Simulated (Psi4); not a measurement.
**Geometry relaxation, with input and output: NiF2 (part 2 of 3)**

The same run, continued: NiF2, multiplicity 3; PBE0/def2-SVP, UKS, dispersion D3(BJ) (Psi4 1.11). The geometry comes from this level: GFN2-xTB.

Geometry of the input (Å):
```
Ni -0.0002  -0.0001  -0.0003
F  -0.0169  -0.0209  1.6765
F  0.0171  0.0211  -1.6762
```

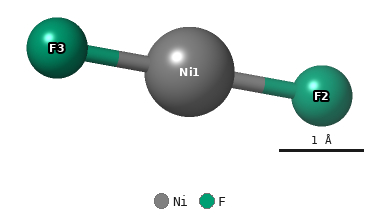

Figure 1. The input geometry (ball-and-stick view, seen at a tilt; atoms are numbered from 1 in the order of the input). Sticks mark near contacts.

### What the program printed, continued
```
	----------------------------------------------------------------------------------------------~
	   Step    Total Energy     Delta E     Max Force     RMS Force      Max Disp      RMS Disp   ~
	----------------------------------------------------------------------------------------------~
	  Convergence Criteria     1.00e-06 *    3.00e-04 *             o    1.20e-03 *             o~
	----------------------------------------------------------------------------------------------~
	     1   -1707.24507728   -1.71e+03      1.56e-02      1.08e-02 o    3.99e-02      2.77e-02 o  ~
	----------------------------------------------------------------------------------------------

Next Geometry in Ang
	Fragment 1 (Ang)

	   Ni   0.0001325750   0.0000582556   0.0000000000
	    F   0.0253694706   1.6972947973   0.0000000000
	    F  -0.0258403594  -1.6969918139   0.0000000000

    Structure for next step:
    Molecular point group: cs
    Full point group: Cs

    Geometry (in Angstrom), charge = 0, multiplicity = 3:

    NI           0.000145765126    -0.000036928952     0.000000000000
    F            0.025382660706     1.697199612740     0.000000000000
    F           -0.025827169247    -1.697086998462     0.000000000000

gradient() will perform analytic gradient computation.

   => Loading Basis Set <=

    Name: DEF2-SVP
    Role: ORBITAL
    Keyword: BASIS

   => PBE0-D3(BJ): Empirical Dispersion <=

        s6 =       1.000000
        s8 =       1.217700
        a1 =       0.414500
        a2 =       4.859300

         ---------------------------------------------------------
                                   SCF
                              UKS Reference
                        1 Threads,   1525 MiB Core
         ---------------------------------------------------------

  ==> Geometry <==

    Molecular point group: cs
    Full point group: Cs

    Geometry (in Angstrom), charge = 0, multiplicity = 3:

       Center              X                  Y                   Z               Mass
    ------------   -----------------  -----------------  -----------------  -----------------
         NI           0.000145765126    -0.000036928952     0.000000000000    57.935342410000
         F            0.025382660706     1.697199612740     0.000000000000    18.998403162730
         F           -0.025827169247    -1.697086998462     0.000000000000    18.998403162730

  Running in cs symmetry.

  Rotational constants: A = 5384108.37398  B =      0.15400  C =      0.15400 [cm^-1]
  Rotational constants: A = 161411508357.44421  B =   4616.72738  C =   4616.72725 [MHz]
  Nuclear repulsion =  169.758321197793975

  Charge       = 0
  Multiplicity = 3
  Electrons    = 46
  Nalpha       = 24
  Nbeta        = 22

  ==> Algorithm <==

  SCF Algorithm Type is DF.
  DIIS enabled.
  MOM disabled.
  Fractional occupation disabled.
  Guess Type is READ.
  Energy threshold   = 1.00e-08
  Density threshold  = 1.00e-08
  Integral threshold = 1.00e-12

  ==> Primary Basis <==

  Basis Set: DEF2-SVP
    Blend: DEF2-SVP
    Number of shells: 23
    Number of basis functions: 59
    Number of Cartesian functions: 66
    Spherical Harmonics?: true
    Max angular momentum: 3

  ==> DFT Potential <==

   => LibXC <=

    Version 7.1.2

   => Composite Functional: PBE0-D3BJ2B <=

    PBE0-d3bj2b Hyb-GGA Exchange-Correlation Functional

    Deriv               =              1
    GGA                 =           TRUE
    Meta                =          FALSE

    Exchange Hybrid     =           TRUE
    MP2 Hybrid          =          FALSE

   => Exchange Functionals <=

    0.7500   Perdew, Burke & Ernzerhof

   => Exact (HF) Exchange <=

    0.2500               HF

   => Correlation Functionals <=

    1.0000   Perdew, Burke & Ernzerhof

   => LibXC Density Thresholds  <==

    XC_HYB_GGA_XC_PBEH:  1.00E-15

   => Molecular Quadrature <=

    Radial Scheme          =       TREUTLER
    Pruning Scheme         =           NONE
    Nuclear Scheme         =       TREUTLER

    Blocking Scheme        =         OCTREE
    BS radius alpha        =              1
    Pruning alpha          =              1
    Radial Points          =             75
    Spherical Points       =            302
    Total Points           =          65860
    Total Blocks           =            574
    Max Points             =            255
    Max Functions          =             58
    Weights Tolerance      =       1.00E-15

   => Loading Basis Set <=

    Name: (DEF2-SVP AUX)
    Role: JKFIT
    Keyword: DF_BASIS_SCF

   => Loading Basis Set <=

    Name: DEF2-SVP
    Role: ORBITAL
    Keyword: BASIS

  Reading orbitals from file s0/output.default.3565788.180.npy, no projection.

  ==> Integral Setup <==

  DFHelper Memory: AOs need 0.013 GiB; user supplied 1.035 GiB.
  SCF_SUBTYPE=INCORE selected. In-core MEM_DF algorithm will be used.
  Using in-core AOs.

  ==> MemDFJK: Density-Fitted J/K Matrices <==

    J tasked:                   Yes
    K tasked:                   Yes
    wK tasked:                   No
    Memory [MiB]:              1059
    Algorithm:                 Core
    Schwarz Cutoff:           1E-12
    Mask sparsity (%):       2.0109
    Fitting Condition:        1E-10

   => Auxiliary Basis Set <=

  Basis Set: (DEF2-SVP AUX)
    Blend: DEF2-UNIVERSAL-JKFIT
    Number of shells: 108
    Number of basis functions: 418
    Number of Cartesian functions: 563
    Spherical Harmonics?: true
    Max angular momentum: 6

  Cached 100.0% of DFT collocation blocks in 0.082 [GiB].

  Minimum eigenvalue in the overlap matrix is 4.1331481657E-02.
  Reciprocal condition number of the overlap matrix is 1.4478823965E-02.
    Using symmetric orthogonalization.

  ==> Pre-Iterations <==

  SCF Guess: Orbitals guess was supplied from a previous computation.

   -------------------------------------------------------
    Irrep   Nso     Nmo     Nalpha   Nbeta   Ndocc  Nsocc
   -------------------------------------------------------
     A'        41      41      18      17      17       1
     A"        18      18       6       5       5       1
   -------------------------------------------------------
    Total      59      59      24      22      22       2
   -------------------------------------------------------

  ==> Iterations <==

                           Total Energy        Delta E     RMS |[F,P]|

   @DF-UKS iter   0: -1707.23369710709449   -1.70723e+03   2.09253e-03
   @DF-UKS iter   1: -1707.24577357073190   -1.20765e-02   8.73659e-05 DIIS
   @DF-UKS iter   2: -1707.24576713846591    6.43227e-06   1.60184e-04 ADIIS/DIIS
   @DF-UKS iter   3: -1707.24578277745150   -1.56390e-05   2.64278e-05 DIIS
   @DF-UKS iter   4: -1707.24578348266868   -7.05217e-07   1.19862e-05 DIIS
   @DF-UKS iter   5: -1707.24578361626072   -1.33592e-07   6.18533e-06 DIIS
   @DF-UKS iter   6: -1707.24578365513798   -3.88773e-08   1.72709e-06 DIIS
   @DF-UKS iter   7: -1707.24578365690604   -1.76806e-09   1.31335e-06 DIIS
   @DF-UKS iter   8: -1707.24578365828529   -1.37925e-09   1.70644e-07 DIIS
   @DF-UKS iter   9: -1707.24578365832917   -4.38831e-11   3.31485e-08 DIIS
   @DF-UKS iter  10: -1707.24578365833167   -2.50111e-12   4.29926e-09 DIIS
  Energy and wave function converged.

  ==> Post-Iterations <==

   Electrons on quadrature grid:
      Nalpha   =   23.9999683202 ; deviation = -3.168e-05
      Nbeta    =   21.9999720060 ; deviation = -2.799e-05
      Ntotal   =   45.9999403262 ; deviation = -5.967e-05

   @Spin Contamination Metric:   4.950126841E-03
   @S^2 Expected:                2.000000000E+00
   @S^2 Observed:                2.004950127E+00
   @S   Expected:                1.000000000E+00
   @S   Observed:                1.000000000E+00

    Orbital Energies [Eh]
    ---------------------

    Alpha Occupied:

       1Ap  -300.279087     2Ap   -36.057578     3Ap   -31.473558
       1App  -31.440713     4Ap   -31.440713     5Ap   -24.740116
       6Ap   -24.739961     7Ap    -4.250127     8Ap    -2.872950
       2App   -2.801519     9Ap    -2.801519    10Ap    -1.151070
      11Ap    -1.137414    12Ap    -0.534058    13Ap    -0.525888
       3App   -0.525888    14Ap    -0.427986     4App   -0.427986
      15Ap    -0.426513    16Ap    -0.418342     5App   -0.418342
       6App   -0.376506    17Ap    -0.376506    18Ap    -0.361624

    Alpha Virtual:

      19Ap    -0.026869     7App    0.084203    20Ap     0.084203
      21Ap     0.150794    22Ap     0.295964     8App    1.013790
      23Ap     1.013790     9App    1.127919    24Ap     1.127919
      25Ap     1.184241    26Ap     1.185008    27Ap     1.256740
      10App    1.256740    11App    1.391036    28Ap     1.391036
      29Ap     1.454522    30Ap     1.768396    31Ap     1.775261
      32Ap     3.055601    12App    3.094884    33Ap     3.094884
      13App    3.099554    34Ap     3.099624    14App    3.105621
      35Ap     3.105692    15App    3.246304    36Ap     3.246304
      37Ap     3.740872    16App    5.375192    38Ap     5.375192
      17App    5.392665    39Ap     5.392665    18App    5.439655
      40Ap     5.439655    41Ap     5.499698

    Beta Occupied:

       1Ap  -300.278803     2Ap   -36.012212     3Ap   -31.422381
       1App  -31.409819     4Ap   -31.409819     5Ap   -24.733674
       6Ap   -24.733522     7Ap    -4.149077     8Ap    -2.725351
       2App   -2.712456     9Ap    -2.712456    10Ap    -1.136417
      11Ap    -1.121992    12Ap    -0.513827    13Ap    -0.420167
       3App   -0.414135    14Ap    -0.414135    15Ap    -0.393180
       4App   -0.393180    16Ap    -0.377232     5App   -0.377231
      17Ap    -0.337132

    Beta Virtual:

       6App   -0.139922    18Ap    -0.139922    19Ap    -0.021084
       7App    0.089074    20Ap     0.089074    21Ap     0.158764
      22Ap     0.303989     8App    1.060814    23Ap     1.060814
       9App    1.145714    24Ap     1.145715    25Ap     1.190595
      26Ap     1.191037    27Ap     1.268639    10App    1.268639
      11App    1.428998    28Ap     1.428998    29Ap     1.460062
      30Ap     1.780269    31Ap     1.780587    32Ap     3.062884
      12App    3.102569    33Ap     3.102569    13App    3.114886
      34Ap     3.114954    14App    3.120973    35Ap     3.121041
      15App    3.257238    36Ap     3.257238    37Ap     3.750594
      16App    5.472585    38Ap     5.472585    17App    5.484009
      39Ap     5.484009    18App    5.499624    40Ap     5.499625
      41Ap     5.562403

    Final Occupation by Irrep:
             Ap   App
    DOCC [    17,    5 ]
    SOCC [     1,    1 ]
    NA   [    18,    6 ]
    NB   [    17,    5 ]

  @DF-UKS Final Energy: -1707.24578365833167

   => Energetics <=

    Nuclear Repulsion Energy =            169.7583211977939754
    One-Electron Energy =               -2711.2849793776044862
    Two-Electron Energy =                 897.5439453495126827
    DFT Exchange-Correlation Energy =     -63.2623258086632134
    Empirical Dispersion Energy =          -0.0007450193706883
    VV10 Nonlocal Energy =                  0.0000000000000000
    Total Energy =                      -1707.2457836583316748

  UHF NO Occupations:
  HONO-2 :   17 Ap 1.9990053
  HONO-1 :   18 Ap 1.0000000
  HONO-0 :    6App 1.0000000
  LUNO+0 :   19 Ap 0.0009947
  LUNO+1 :   20 Ap 0.0003303
  LUNO+2 :    7App 0.0003303
  LUNO+3 :    8App 0.0002252

Computation Completed

Properties will be evaluated at   0.000000,   0.000000,   0.000000 [a0]

Properties computed using the SCF density matrix

 Multipole Moments:

 ------------------------------------------------------------------------------------
     Multipole            Electronic (a.u.)      Nuclear  (a.u.)        Total (a.u.)
 ------------------------------------------------------------------------------------

 L = 1.  Multiply by 2.5417464519 to convert [e a0] to [Debye]
 Dipole X            :          0.0004775            0.0001528            0.0006303
 Dipole Y            :         -0.0002774           -0.0000387           -0.0003161
 Dipole Z            :          0.0000000            0.0000000            0.0000000
 Magnitude           :                                                    0.0007051

 ------------------------------------------------------------------------------------

	total time  =          2 seconds =       0.03 minutes

         ------------------------------------------------------------
                                   SCF GRAD
         ------------------------------------------------------------

  ==> Geometry <==

    Molecular point group: cs
    Full point group: Cs

    Geometry (in Angstrom), charge = 0, multiplicity = 3:

       Center              X                  Y                   Z               Mass
    ------------   -----------------  -----------------  -----------------  -----------------
         NI           0.000145765126    -0.000036928952     0.000000000000    57.935342410000
         F            0.025382660706     1.697199612740     0.000000000000    18.998403162730
         F           -0.025827169247    -1.697086998462     0.000000000000    18.998403162730

  Nuclear repulsion =  169.758321197794004

  ==> Basis Set <==

  Basis Set: DEF2-SVP
    Blend: DEF2-SVP
    Number of shells: 23
    Number of basis functions: 59
    Number of Cartesian functions: 66
    Spherical Harmonics?: true
    Max angular momentum: 3

  ==> DFJKGrad: Density-Fitted SCF Gradients <==

    Gradient:                    1
    J tasked:                  Yes
    K tasked:                  Yes
    wK tasked:                  No
    Integrals threads:           1
    Memory [MiB]:             1144
    Schwarz Cutoff:          1E-12
    Fitting Condition:       1E-10

   => Auxiliary Basis Set <=

  Basis Set: (DEF2-SVP AUX)
    Blend: DEF2-UNIVERSAL-JKFIT
    Number of shells: 108
    Number of basis functions: 418
    Number of Cartesian functions: 563
    Spherical Harmonics?: true
    Max angular momentum: 6

  ==> DFT Potential <==

   => LibXC <=

    Version 7.1.2

   => Composite Functional: PBE0-D3BJ2B <=

    PBE0-d3bj2b Hyb-GGA Exchange-Correlation Functional

    Deriv               =              1
    GGA                 =           TRUE
    Meta                =          FALSE

    Exchange Hybrid     =           TRUE
    MP2 Hybrid          =          FALSE

   => Exchange Functionals <=

    0.7500   Perdew, Burke & Ernzerhof

   => Exact (HF) Exchange <=

    0.2500               HF

   => Correlation Functionals <=

    1.0000   Perdew, Burke & Ernzerhof

   => LibXC Density Thresholds  <==

    XC_HYB_GGA_XC_PBEH:  1.00E-15

   => Molecular Quadrature <=

    Radial Scheme          =       TREUTLER
    Pruning Scheme         =           NONE
    Nuclear Scheme         =       TREUTLER

    Blocking Scheme        =         OCTREE
    BS radius alpha        =              1
    Pruning alpha          =              1
    Radial Points          =             75
    Spherical Points       =            302
    Total Points           =          65860
    Total Blocks           =            574
    Max Points             =            255
    Max Functions          =             58
    Weights Tolerance      =       1.00E-15

  -Total Gradient:
     Atom            X                  Y                   Z
    ------   -----------------  -----------------  -----------------
       1        0.000006393482    -0.000101116934     0.000000000000
       2       -0.000051121678    -0.003181461791     0.000000000000
       3        0.000046438993     0.003282915130     0.000000000000

	total time  =          0 seconds =       0.00 minutes

    			-----------------------------------------

    			 OPTKING 3.0: for geometry optimizations

    			        with contributions from

    			-----------------------------------------

	                            ===> Fragment 1 <==

	 Z (Atomic Numbers)          Masses                          Geom
	      28.000000            57.935342          0.00027546 -0.00006979  0.00000000
	       9.000000            18.998403          0.04796628  3.20724245  0.00000000
	       9.000000            18.998403         -0.04880628 -3.20702964  0.00000000

	 - Coordinate -           - BOHR/RAD -       - ANG/DEG -
	 R(1,2)           =         3.207667           1.697424
	 R(1,3)           =         3.207335           1.697249
	 L(2,1,3)         =         3.141157         179.975062
	 l(2,1,3)         =         3.141593         180.000000

	        --- Internal Coordinate Step in ANG or DEG, aJ/ANG or AJ/DEG ---
	-------------------------------------------------------------------------------
	           Coordinate      Previous         Force          Change          New
	           ----------      --------        ------          ------        ------
	               R(1,2)       1.69742        0.02622        0.00548       1.70291
	               R(1,3)       1.69725        0.02705        0.00564       1.70289
	             L(2,1,3)     179.97506        0.00000        0.00407     179.97914
	             l(2,1,3)     180.00000        0.00000        0.00000     180.00000
	-------------------------------------------------------------------------------

	                                 ==> Convergence Check <==

	Measures of convergence in internal coordinates in au.

	Criteria marked as inactive (o), active & met (*), and active & unmet ( ).
```

The Psi4 run behind this (3 atoms in its input) took 10 s of wall time on one thread of Intel Xeon 6975P-C (Granite Rapids). The host was shared with other jobs.
